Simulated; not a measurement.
# SbP3: a trial structure relaxed

Aim: relax SbP3 from this start, BiF3 (D0_3) type (Fm-3m, No. 225), and see where it ends.

Computed with an electronic-structure code (DFT PBE, scalar-relativistic, plane waves, PAW, unless a step's input says otherwise).

## (1) The system as given

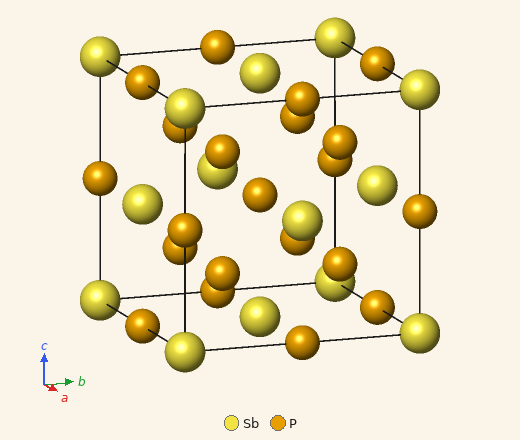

Start, viewed slightly off an axis; antimony yellow, phosphorus amber. Atoms on the faces are drawn again on the opposite ones. The cell drawn here is the conventional one.

As a file:

```cif
data_structure
_symmetry_space_group_name_H-M 'P 1'
_symmetry_Int_Tables_number 1
_cell_length_a 5.0468
_cell_length_b 5.0468
_cell_length_c 5.0468
_cell_angle_alpha 60.000
_cell_angle_beta 60.000
_cell_angle_gamma 60.000
_cell_volume 90.89
loop_
_atom_site_label
_atom_site_type_symbol
_atom_site_fract_x
_atom_site_fract_y
_atom_site_fract_z
_atom_site_occupancy
Sb1 Sb 0.00000 0.00000 0.00000 1
P1 P 0.50000 0.50000 0.50000 1
P2 P 0.25000 0.25000 0.25000 1
P3 P 0.75000 0.75000 0.75000 1
```

## (2) A first look at the start

Contents of input.yaml:

```yaml
crystal:
  lattice:
    - [0.0, 3.5686110683, 3.5686110683]
    - [3.5686110683, 0.0, 3.5686110683]
    - [3.5686110683, 3.5686110683, 0.0]
  atoms:
    - { symbol: Sb, position: [0.0, 0.0, 0.0] }
    - { symbol: P, position: [0.5, 0.5, 0.5] }
    - { symbol: P, position: [0.25, 0.25, 0.25] }
    - { symbol: P, position: [0.75, 0.75, 0.75] }
basis:
  ecutwfc: 420
kpoints:
  mp_grid: { grid: [4, 4, 4] }
hamiltonian:
  xc: pbe
scf:
  occupations: { method: gaussian, width: 0.1 }
  lower_state_search: "off"
output:
  forces: true
  stress: true
  eigenvalues: true
```

Started as:

```sh
$ dft run input.yaml --threads 1 --pin off --max-ram 2560MiB --backend cpu --events-out ev --progress --plain --runs-dir out
```

What it wrote:

```text
[... 32 lines left out ...]
SCF 1 converged in 6 iterations: F = -8747.920864 eV  dr2 = 2.11e-9
SCF converged after 6 iterations
Free energy (F): -8747.920864 eV
Harris-Foulkes:  -8747.920864 eV  (|F-HF|=1.03e-9)
Internal energy: -8747.899454 eV  (E = F + TS)
E sigma→0 (E₀):  -8747.910159 eV
Entropy (-TS):   -0.021410 eV (-5.352 meV/atom)
Fermi energy:    7.092447 eV
--- Per-component energies (eV) ---
  E_band       = -170.962084
  E_kinetic    = 396.339807
  E_local      = -1911.459264  (includes V_loc(G=0)·N_el)
  E_nonlocal   = 461.343784
  E_hartree    = 831.618534
  E_xc         = -313.290790
  E_vxc        = -266.061340  (∫ρ·V_xc dr)
  E_paw        = -6281.482672  (= ΣΔE_a)
  E_vpaw       = -514.361152  (= ΣTr[D̂ρ^β])
  E_aug_tail   = 0.000009  (compensation charges beyond the density's cutoff)
  E_ewald      = -1930.968864
  E_smearing   = -0.021410  (= −TS)
  E_closure    = -0.000000  (closes the sum)
  Σ components = -8747.920864   (vs F -8747.920864, Δ=0.00e0)
--- Forces (eV/Å), atoms counted from 1 ---
  atom   1  Sb    -0.00000000     0.00000000    -0.00000000
  atom   2  P      0.00000000    -0.00000000    -0.00000000
  atom   3  P      0.00000000    -0.00000000     0.00000000
  atom   4  P     -0.00000000     0.00000000    -0.00000000
  max |Σ_I F_I| component: 3.47e-18 eV/Å
--- Stress (GPa, compression-positive) ---
      -12.806702      -0.000000      -0.000000
        0.000000     -12.806702       0.000000
        0.000000      -0.000000     -12.806702
  P = ⅓ Tr σ = -12.8067 GPa (-128.067 kbar)
--- Band table (eV; the first three rows and the last of 8) ---
  k-point 0: bands = ["-21.7773", "-21.7773", "-21.7764", "-21.7764", "-21.7764", "-5.2811", "-0.9258", "-0.4626", "1.5859", "5.0504", "5.0504", "5.0504", "5.1573", "5.1573", "5.1573", "5.8011", "5.8011", "5.8011", "11.3994"]
  k-point 1: bands = ["-21.7773", "-21.7773", "-21.7764", "-21.7762", "-21.7762", "-4.7938", "-1.5640", "-0.8163", "0.6538", "4.2512", "4.2512", "4.2857", "5.1090", "5.1090", "6.8453", "6.8453", "7.4005", "8.5607", "9.8235"]
  k-point 2: bands = ["-21.7773", "-21.7773", "-21.7764", "-21.7759", "-21.7759", "-3.4370", "-3.3609", "-0.8106", "-0.1095", "4.2908", "4.2908", "4.3287", "4.3287", "6.2057", "6.4702", "8.8205", "8.8205", "9.6360", "9.6360"]
  k-point 7: bands = ["-21.7774", "-21.7771", "-21.7762", "-21.7762", "-21.7755", "-2.3896", "-2.3896", "-2.3410", "-1.8721", "4.1721", "4.2013", "4.2013", "4.6620", "8.1202", "8.1661", "8.6723", "8.6723", "9.7388", "10.1812"]
```

Run time: 1.1 s. Hardware: 1 thread of Arm Neoverse V2, shared host; peak memory 0.31 GiB.

From the probe: pressure -12.8 GPa, largest force 0.00 eV/Å, gap on this mesh none (metal). Stress or forces are large, so a loose relaxation on a coarse mesh comes first.

## (3) A loose first relaxation

Changes to input.yaml since step 2:

```diff
@@ -23 +23,6 @@
   eigenvalues: true
+relax:
+  adjacent_minimum: "off"
+  f_tol: 0.04
+  max_steps: 70
+  cell: { stress_tol: 0.4 }
```

Started as:

```sh
$ dft run input.yaml --threads 1 --pin off --max-ram 2560MiB --backend cpu --events-out ev --progress --plain --runs-dir out
```

What it wrote:

```text
Warning: RAYON_NUM_THREADS=1 ignored (pool sized by the plan → 1); use --threads N
Engine: dft, aarch64-unknown-linux-gnu
Pseudopotentials: kind: paw
Pseudopotential: Sb, paw, valence charge 15, recommended cutoff 420 eV (normal), Sb.paw
Pseudopotential: P, paw, valence charge 5, recommended cutoff 420 eV (normal), P.paw
Functional definition: PBE
  parameter kappa = 0.804
  parameter beta = 0.06672455060314922
  exchange = pbe_x(kappa = kappa, mu = beta*pi^2/3)
  correlation = pbe_c(beta = beta)
Crystal: 4 atoms, lattice volume = 90.892 Å³
Basis set: ecut = 420 eV, 1807 PW (Γ), exchange–correlation on 72×72×72 points (8 copies of the dense FFT grid, shifted against one another)
Bands: 19, of which v1, the nominal top of the filled ones, is band 15 counted from 1 (14 counted from 0)
Symmetry: 48 space group operations
Space group: Fm-3m (ITA 225), of the structure as read, at distance tolerance 4.5e-5 Å
k-points: 8 of 64
Non-local potential: Sb, projectors of the file, l = 0: 2, l = 1: 2, l = 2: 2, l = 3: 2
Non-local potential: P, projectors of the file, l = 0: 2, l = 1: 2, l = 2: 2
PAW form: soft (Blöchl's): semilocal exchange-correlation on the pseudo side does not see the compensation charge
PAW one-centre angular grid: Sb, 590 points (default); XC on 64 Gauss nodes
PAW one-centre angular grid: P, 110 points (default); XC on 64 Gauss nodes
Initial density: superposition of atomic densities (neutral atoms: chi_scale 0, normalization atom), corrected by the library's trained network
Initial wavefunctions: pseudopotential atomic-orbital guess
Functional: x = pbe(κ = 0.804, μ = 0.2195149727645171), c = pbe(β = 0.06672455060314922)
SCF iter   1: F=—  HF=-8747.925924 eV  |F-HF|=—  |Δ(HF+E_count)|=         —  Δρ=2.82e-3  dr2=1.67e-2  ethr=1.77e-3  ⟨swp⟩=7.5  Hψ=836  notcnv=0
preconditioner: auto → none  [insulator: Δε(μ)=0.313 eV  Ē_g=6.597 eV  σ=0.100 eV  W_gap=0.59  n_scr=14 (ndim 8)  ℏωp=17.4 eV  f_vac=0.000  D(μ)=4.43/eV (n_scr^D=50)  ε∞_Penn≈8.0]
SCF iter   2: F=—  HF=-8747.920838 eV  |F-HF|=—  |Δ(HF+E_count)|=   5.09e-3  Δρ=1.14e-3  dr2=2.49e-3  ethr=5.57e-5  ⟨swp⟩=2.0  Hψ=287  notcnv=0
SCF iter   3: F=—  HF=-8747.920828 eV  |F-HF|=—  |Δ(HF+E_count)|=   9.86e-6  Δρ=2.35e-4  dr2=5.78e-5  ethr=8.31e-6  ⟨swp⟩=2.1  Hψ=184  notcnv=0
SCF iter   4: F=—  HF=-8747.920860 eV  |F-HF|=—  |Δ(HF+E_count)|=   3.18e-5  Δρ=6.14e-5  dr2=1.50e-6  ethr=1.93e-7  ⟨swp⟩=2.1  Hψ=238  notcnv=0
iter 5 did not close the SCF: its close was put off for the readings that it lacked (scf_convergence_deferred on its scf_iter line)
SCF iter   5: F=-8747.920864 eV  HF=-8747.920864 eV  |F-HF|=2.84e-8  |Δ(HF+E_count)|=   4.65e-6  Δρ=7.16e-6  dr2=4.54e-8  ethr=5.01e-9  ⟨swp⟩=2.8  Hψ=296  notcnv=0
SCF iter   6: F=-8747.920864 eV  HF=-8747.920864 eV  |F-HF|=9.82e-10  |Δ(HF+E_count)|=   7.31e-9  Δρ=1.64e-6  dr2=2.14e-9  ethr=1.51e-10  ⟨swp⟩=5.6  Hψ=763  notcnv=0
SCF 1 converged in 6 iterations: F = -8747.920864 eV  dr2 = 2.14e-9
relax step   1: F+E_penalty+E_count = -8747.92086423 eV  Δ(F+E_penalty+E_count) = +0.000e0 eV  max|allowed force component| = 3.180e-18 eV/Å  Δτ_max = 0.0000 Å  P = -12.807 GPa  Ω = 90.892 Å³  (6 SCF iters, dr2 threshold 1.00e-7 eV, accepted)
Crystal: 4 atoms, lattice volume = 78.237 Å³
Basis set: ecut = 420 eV, 1471 PW (Γ), exchange–correlation on 72×72×72 points (8 copies of the dense FFT grid, shifted against one another)
Initial density: handed on by an earlier stage of this run
Initial wavefunctions: those handed on with the density
iter 1 solved again at ethr=2.56e-5 eV; its pass at ethr=3.10e-3 eV (dr2=7.69e-3 eV) is discarded
SCF iter   1: F=—  HF=-8748.744806 eV  |F-HF|=—  |Δ(HF+E_count)|=         —  Δρ=2.70e-3  dr2=7.59e-3  ethr=2.56e-5  ⟨swp⟩=1.9  Hψ=1116  notcnv=0
preconditioner: auto → none  [insulator: Δε(μ)=0.153 eV  Ē_g=7.257 eV  σ=0.100 eV  W_gap=0.56  n_scr=14 (ndim 8)  ℏωp=18.8 eV  f_vac=0.000  D(μ)=2.31/eV (n_scr^D=14)  ε∞_Penn≈7.7]
SCF iter   2: F=—  HF=-8748.744404 eV  |F-HF|=—  |Δ(HF+E_count)|=   4.02e-4  Δρ=1.29e-3  dr2=1.47e-3  ethr=2.53e-5  ⟨swp⟩=1.1  Hψ=153  notcnv=0
SCF iter   3: F=—  HF=-8748.744541 eV  |F-HF|=—  |Δ(HF+E_count)|=   1.37e-4  Δρ=1.59e-4  dr2=1.79e-5  ethr=4.89e-6  ⟨swp⟩=2.4  Hψ=225  notcnv=0
SCF iter   4: F=—  HF=-8748.744538 eV  |F-HF|=—  |Δ(HF+E_count)|=   2.90e-6  Δρ=3.99e-5  dr2=1.36e-6  ethr=5.98e-8  ⟨swp⟩=2.0  Hψ=269  notcnv=0
iter 5 did not close the SCF: its close was put off for the readings that it lacked (scf_convergence_deferred on its scf_iter line)
SCF iter   5: F=-8748.744538 eV  HF=-8748.744538 eV  |F-HF|=1.07e-8  |Δ(HF+E_count)|=   1.76e-7  Δρ=5.19e-6  dr2=2.87e-8  ethr=4.55e-9  ⟨swp⟩=3.0  Hψ=297  notcnv=0
SCF iter   6: F=-8748.744538 eV  HF=-8748.744538 eV  |F-HF|=2.73e-11  |Δ(HF+E_count)|=   3.09e-9  Δρ=1.11e-6  dr2=9.15e-10  ethr=9.55e-11  ⟨swp⟩=3.8  Hψ=654  notcnv=0
SCF 2 converged in 6 iterations: F = -8748.744538 eV  dr2 = 9.15e-10
relax step   2: F+E_penalty+E_count = -8748.74453818 eV  Δ(F+E_penalty+E_count) = -8.237e-1 eV  max|allowed force component| = 1.070e-17 eV/Å  Δτ_max = 0.0000 Å  P = -6.887 GPa  Ω = 78.237 Å³  energy of the carried Pulay correction = +2.067e-3 eV  (6 SCF iters, dr2 threshold 4.00e-7 eV, accepted)
Crystal: 4 atoms, lattice volume = 67.380 Å³
Basis set: ecut = 420 eV, 1363 PW (Γ), exchange–correlation on 72×72×72 points (8 copies of the dense FFT grid, shifted against one another)
iter 1 solved again at ethr=2.67e-5 eV; its pass at ethr=3.10e-3 eV (dr2=8.01e-3 eV) is discarded
SCF iter   1: F=—  HF=-8748.831563 eV  |F-HF|=—  |Δ(HF+E_count)|=         —  Δρ=3.47e-3  dr2=8.25e-3  ethr=2.67e-5  ⟨swp⟩=1.9  Hψ=1116  notcnv=0
preconditioner: auto → none  [insulator: Δε(μ)=0.405 eV  Ē_g=7.996 eV  σ=0.100 eV  W_gap=0.63  n_scr=14 (ndim 8)  ℏωp=20.2 eV  f_vac=0.000  D(μ)=2.63/eV (n_scr^D=14)  ε∞_Penn≈7.4]
SCF iter   2: F=—  HF=-8748.830566 eV  |F-HF|=—  |Δ(HF+E_count)|=   9.97e-4  Δρ=1.59e-3  dr2=1.35e-3  ethr=2.67e-5  ⟨swp⟩=2.2  Hψ=202  notcnv=0
SCF iter   3: F=—  HF=-8748.830691 eV  |F-HF|=—  |Δ(HF+E_count)|=   1.24e-4  Δρ=2.34e-4  dr2=2.54e-5  ethr=4.51e-6  ⟨swp⟩=2.6  Hψ=222  notcnv=0
SCF iter   4: F=—  HF=-8748.830702 eV  |F-HF|=—  |Δ(HF+E_count)|=   1.09e-5  Δρ=4.09e-5  dr2=1.04e-6  ethr=8.48e-8  ⟨swp⟩=2.4  Hψ=269  notcnv=0
iter 5 did not close the SCF: its close was put off for the readings that it lacked (scf_convergence_deferred on its scf_iter line)
SCF iter   5: F=-8748.830702 eV  HF=-8748.830702 eV  |F-HF|=9.03e-9  |Δ(HF+E_count)|=   1.75e-7  Δρ=5.66e-6  dr2=2.17e-8  ethr=3.45e-9  ⟨swp⟩=2.0  Hψ=272  notcnv=0
SCF iter   6: F=-8748.830702 eV  HF=-8748.830702 eV  |F-HF|=5.00e-10  |Δ(HF+E_count)|=  5.71e-10  Δρ=1.28e-6  dr2=4.17e-10  ethr=7.24e-11  ⟨swp⟩=2.4  Hψ=568  notcnv=0
SCF 3 converged in 6 iterations: F = -8748.830702 eV  dr2 = 4.17e-10
relax step   3: F+E_penalty+E_count = -8748.83070163 eV  Δ(F+E_penalty+E_count) = -8.616e-2 eV  max|allowed force component| = 8.095e-18 eV/Å  Δτ_max = 0.0000 Å  P = +6.159 GPa  Ω = 67.380 Å³  energy of the carried Pulay correction = +4.106e-3 eV  (6 SCF iters, dr2 threshold 4.00e-7 eV, accepted)
Crystal: 4 atoms, lattice volume = 71.702 Å³
Basis set: ecut = 420 eV, 1411 PW (Γ), exchange–correlation on 72×72×72 points (8 copies of the dense FFT grid, shifted against one another)
iter 1 solved again at ethr=6.08e-6 eV; its pass at ethr=3.10e-3 eV (dr2=1.83e-3 eV) is discarded
SCF iter   1: F=—  HF=-8748.904060 eV  |F-HF|=—  |Δ(HF+E_count)|=         —  Δρ=1.61e-3  dr2=2.03e-3  ethr=6.08e-6  ⟨swp⟩=2.2  Hψ=1083  notcnv=0
preconditioner: auto → none  [insulator: Δε(μ)=0.313 eV  Ē_g=7.684 eV  σ=0.100 eV  W_gap=0.60  n_scr=14 (ndim 8)  ℏωp=19.6 eV  f_vac=0.000  D(μ)=2.27/eV (n_scr^D=14)  ε∞_Penn≈7.5]
SCF iter   2: F=—  HF=-8748.903832 eV  |F-HF|=—  |Δ(HF+E_count)|=   2.28e-4  Δρ=7.31e-4  dr2=3.25e-4  ethr=6.08e-6  ⟨swp⟩=2.5  Hψ=214  notcnv=0
SCF iter   3: F=—  HF=-8748.903875 eV  |F-HF|=—  |Δ(HF+E_count)|=   4.31e-5  Δρ=1.14e-4  dr2=5.88e-6  ethr=1.08e-6  ⟨swp⟩=2.5  Hψ=225  notcnv=0
iter 4 did not close the SCF: its close was put off for the readings that it lacked (scf_convergence_deferred on its scf_iter line)
SCF iter   4: F=-8748.903878 eV  HF=-8748.903878 eV  |F-HF|=6.12e-8  |Δ(HF+E_count)|=   3.41e-6  Δρ=1.57e-5  dr2=1.77e-7  ethr=1.96e-8  ⟨swp⟩=2.5  Hψ=258  notcnv=0
iter 5 did not close the SCF: its close was put off for the readings that it lacked (scf_convergence_deferred on its scf_iter line)
SCF iter   5: F=-8748.903878 eV  HF=-8748.903878 eV  |F-HF|=5.23e-9  |Δ(HF+E_count)|=   1.27e-8  Δρ=2.85e-6  dr2=6.91e-9  ethr=5.89e-10  ⟨swp⟩=2.0  Hψ=272  notcnv=0
SCF iter   6: F=-8748.903878 eV  HF=-8748.903878 eV  |F-HF|=8.00e-11  |Δ(HF+E_count)|=   1.55e-9  Δρ=5.18e-7  dr2=8.17e-11  ethr=2.30e-11  ⟨swp⟩=2.1  Hψ=567  notcnv=0
SCF 4 converged in 6 iterations: F = -8748.903878 eV  dr2 = 8.17e-11
relax step   4: F+E_penalty+E_count = -8748.90387843 eV  Δ(F+E_penalty+E_count) = -7.318e-2 eV  max|allowed force component| = 5.493e-18 eV/Å  Δτ_max = 0.0000 Å  P = -0.324 GPa  Ω = 71.702 Å³  energy of the carried Pulay correction = +3.262e-3 eV  (6 SCF iters, dr2 threshold 4.00e-7 eV, accepted)
Basis set: ecut = 420 eV, 1411 PW (Γ), exchange–correlation on 64×64×64 points (8 copies of the dense FFT grid, shifted against one another)
Initial wavefunctions: pseudopotential atomic-orbital guess (no wavefunctions were taken with the density)
iter 1 solved again at ethr=1.15e-7 eV; its pass at ethr=3.10e-3 eV (dr2=3.44e-5 eV) is discarded
SCF iter   1: F=—  HF=-8748.901782 eV  |F-HF|=—  |Δ(HF+E_count)|=         —  Δρ=1.36e-4  dr2=1.33e-6  ethr=1.15e-7  ⟨swp⟩=3.6  Hψ=1303  notcnv=0
preconditioner: auto → none  [insulator: Δε(μ)=0.312 eV  Ē_g=7.684 eV  σ=0.100 eV  W_gap=0.60  n_scr=14 (ndim 8)  ℏωp=19.6 eV  f_vac=0.000  D(μ)=2.28/eV (n_scr^D=14)  ε∞_Penn≈7.5]
SCF iter   2: F=—  HF=-8748.901789 eV  |F-HF|=—  |Δ(HF+E_count)|=   7.03e-6  Δρ=6.88e-5  dr2=3.47e-7  ethr=4.44e-9  ⟨swp⟩=2.8  Hψ=264  notcnv=0
SCF iter   3: F=—  HF=-8748.901791 eV  |F-HF|=—  |Δ(HF+E_count)|=   1.90e-6  Δρ=4.76e-6  dr2=1.08e-8  ethr=1.16e-9  ⟨swp⟩=2.0  Hψ=272  notcnv=0
iter 4 did not close the SCF: its close was put off for the readings that it lacked (scf_convergence_deferred on its scf_iter line)
SCF iter   4: F=-8748.901791 eV  HF=-8748.901791 eV  |F-HF|=3.66e-10  |Δ(HF+E_count)|=  8.68e-10  Δρ=1.39e-6  dr2=5.71e-10  ethr=3.59e-11  ⟨swp⟩=2.0  Hψ=272  notcnv=0
iter 5 did not close the SCF: its close was put off for the readings that it lacked (scf_convergence_deferred on its scf_iter line)
SCF iter   5: F=-8748.901791 eV  HF=-8748.901791 eV  |F-HF|=1.82e-12  |Δ(HF+E_count)|=  4.38e-10  Δρ=1.05e-7  dr2=3.68e-12  ethr=1.90e-12  ⟨swp⟩=2.5  Hψ=215  notcnv=0
SCF iter   6: F=-8748.901791 eV  HF=-8748.901791 eV  |F-HF|=3.64e-12  |Δ(HF+E_count)|=    0.00e0  Δρ=2.96e-8  dr2=2.80e-13  ethr=1.00e-12  ⟨swp⟩=2.8  Hψ=503  notcnv=0
SCF 5 converged in 6 iterations: F = -8748.901791 eV  dr2 = 2.80e-13
relax step   5: F+E_penalty+E_count = -8748.90179055 eV  Δ(F+E_penalty+E_count) = +2.088e-3 eV  max|allowed force component| = 6.216e-18 eV/Å  Δτ_max = 0.0000 Å  P = -0.340 GPa  Ω = 71.702 Å³  stress off target by 3.40e-1 GPa  SCF on the basis re-selected at this cell (its energy is not comparable with the rows above)  (6 SCF iters)
basis re-selected at this cell: Δ(F+E_penalty+E_count) = +2.088e-3 eV, ΔP = -0.016 GPa vs the last step (what re-selecting the basis moved, of the pressure what is left beyond the Pulay correction that the steps carried, after the strain that the cell walked since its last selection, with what the two solves' SCF thresholds leave and, on support functions, any second-order correction that the steps lacked; it is no measure of the basis error at this ecutwfc). The dense FFT grid was sized anew with the basis: this SCF ran on 32×32×32 points, the steps before it on 36×36×36, so part of this shift can come from that change (see relax.cell in the input reference). This SCF's stress stands 3.40e-1 GPa from its target on what of the cell is left free (relax.cell.stress_tol is 4.00e-1 GPa) and its largest allowed force component is 6.22e-18 eV/Å (relax.f_tol is 4.00e-2 eV/Å): within both
SCF converged after 6 iterations
Free energy (F): -8748.901791 eV
Harris-Foulkes:  -8748.901791 eV  (|F-HF|=3.64e-12)
Internal energy: -8748.890389 eV  (E = F + TS)
E sigma→0 (E₀):  -8748.896090 eV
Entropy (-TS):   -0.011401 eV (-2.850 meV/atom)
Fermi energy:    10.683915 eV
--- Per-component energies (eV) ---
  E_band       = -83.094368
  E_kinetic    = 411.502698
  E_local      = -1695.060403  (includes V_loc(G=0)·N_el)
  E_nonlocal   = 463.208807
  E_hartree    = 764.647639
  E_xc         = -320.768236
  E_vxc        = -276.113005  (∫ρ·V_xc dr)
  E_paw        = -6282.606437  (= ΣΔE_a)
  E_vpaw       = -515.927764  (= ΣTr[D̂ρ^β])
  E_aug_tail   = 0.000009  (compensation charges beyond the density's cutoff)
  E_ewald      = -2089.814466
  E_smearing   = -0.011401  (= −TS)
  E_closure    = 0.000000  (closes the sum)
  Σ components = -8748.901791   (vs F -8748.901791, Δ=0.00e0)
--- Forces (eV/Å), atoms counted from 1 ---
  atom   1  Sb     0.00000000    -0.00000000     0.00000000
  atom   2  P      0.00000000    -0.00000000     0.00000000
  atom   3  P      0.00000000     0.00000000     0.00000000
  atom   4  P     -0.00000000    -0.00000000    -0.00000000
  max |Σ_I F_I| component: 4.05e-18 eV/Å
--- Stress (GPa, compression-positive) ---
       -0.340462      -0.000000      -0.000000
       -0.000000      -0.340462      -0.000000
       -0.000000      -0.000000      -0.340462
  P = ⅓ Tr σ = -0.3405 GPa (-3.405 kbar)
--- Band table (eV; the first three rows and the last of 8) ---
  k-point 0: bands = ["-18.3936", "-18.3936", "-18.3936", "-18.3878", "-18.3878", "-3.8719", "2.5124", "3.2453", "6.2426", "7.4496", "7.4496", "7.4496", "7.5583", "7.5583", "7.5583", "8.6716", "8.6716", "8.6716", "13.9820"]
  k-point 1: bands = ["-18.3937", "-18.3929", "-18.3929", "-18.3877", "-18.3877", "-3.2600", "1.2256", "2.5890", "4.4824", "6.4738", "6.4738", "7.1538", "7.6477", "7.6477", "9.6812", "9.6812", "11.0440", "12.1846", "14.2251"]
  k-point 2: bands = ["-18.3938", "-18.3923", "-18.3923", "-18.3874", "-18.3874", "-1.4983", "-1.4206", "2.5674", "3.4458", "6.5707", "6.5707", "6.5828", "6.5828", "9.8299", "10.1456", "12.3750", "12.3750", "13.1359", "13.1359"]
  k-point 7: bands = ["-18.3931", "-18.3931", "-18.3904", "-18.3885", "-18.3872", "-0.0603", "-0.0603", "0.0333", "0.4444", "6.8928", "6.8928", "6.9331", "7.4988", "11.6055", "11.7649", "12.3900", "12.3900", "14.0353", "14.3553"]
--- Relaxed structure (4 steps of the walk, 4 accepted, 1 SCFs on fresh bases) ---
  F+E_penalty+E_count = -8748.90179055 eV   max|allowed force component| = 6.216e-18 eV/Å   (the final SCF, on the basis selected at the relaxed cell)
  cell:  # Å, volume = 71.7018 Å³
    - [-2.9298371652962256e-34, 3.2973629826402107, 3.2973629826402107]
    - [3.2973629826402107, -1.16556652788674e-33, 3.2973629826402107]
    - [3.2973629826402107, 3.2973629826402107, -1.7642725663900984e-33]
  atoms:
    - { symbol: Sb, position: [5.512123381427551e-35, -9.896688997742836e-35, 1.3797670487953916e-35] }
    - { symbol: P, position: [0.5, 0.5, 0.5] }
    - { symbol: P, position: [0.25, 0.25, 0.25] }
    - { symbol: P, position: [0.7500000000000001, 0.7500000000000001, 0.7500000000000001] }
```

Run time: 5.6 s. Hardware: 1 thread of Arm Neoverse V2, shared host; peak memory 0.33 GiB.

Relaxation path:

| step | energy from step 1 (eV/cell) | largest force component (eV/Å) | pressure (GPa) | volume (Å³) |
| --- | --- | --- | --- | --- |
| 1 | 0.0000 | 0.0000 | -12.81 | 90.89 |
| 2 | -0.8237 | 0.0000 | -6.89 | 78.24 |
| 3 | -0.9098 | 0.0000 | 6.16 | 67.38 |
| 4 | -0.9830 | 0.0000 | -0.32 | 71.70 |
| 5 | -0.9809 | 0.0000 | -0.34 | 71.70 |

Step 1 is the start. Step 5 repeats the geometry before it on a plane-wave basis chosen anew for that cell, so its energy need not be comparable with the rows above.

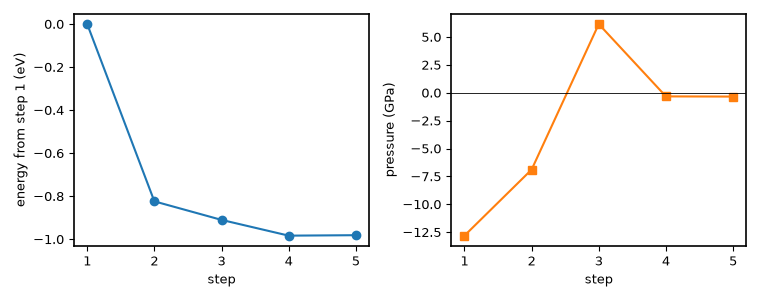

Energy and pressure along the relaxation.

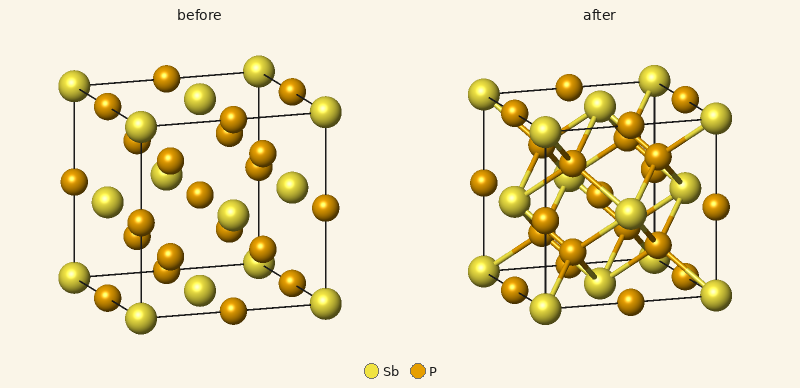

The structure before (left) and after (right) the relaxation, drawn at the same scale.

Lengths and angles in the start's conventional setting:

|  | before | after | change |
| --- | --- | --- | --- |
| a (Å) | 7.137 | 6.595 | -7.6 % |
| b (Å) | 7.137 | 6.595 | -7.6 % |
| c (Å) | 7.137 | 6.595 | -7.6 % |
| volume (Å³/atom) | 22.72 | 17.93 | -21.1 % |
| shortest distance (Å) | 3.091 | 2.856 | -7.6 % |
| space group (0.01 Å) | Fm-3m | Fm-3m | same |

The run keeps the 48 symmetry operations of the start, so it could not have lowered the symmetry.

[end of part 1 of 2]
